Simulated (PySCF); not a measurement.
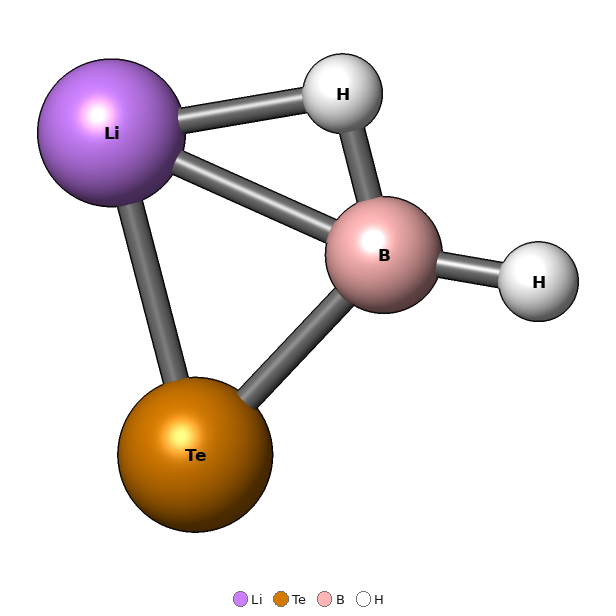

The computed structure is the end point of a PBE0-D4/def2-TZVP optimisation. No frequency run is at hand to confirm it as a minimum. Method: RHF-CCSD(T), frozen core/def2-TZVPP, density fitting, core potentials on Te (PySCF 2.14.0).

### Estimate the T1 diagnostic.

0.017.

Time and hardware: the CCSD(T)/def2-TZVPP run behind this (5 atoms in its input) took 57 s of wall time on 2 threads of Intel Xeon Platinum 8581C. The host was shared with other jobs.
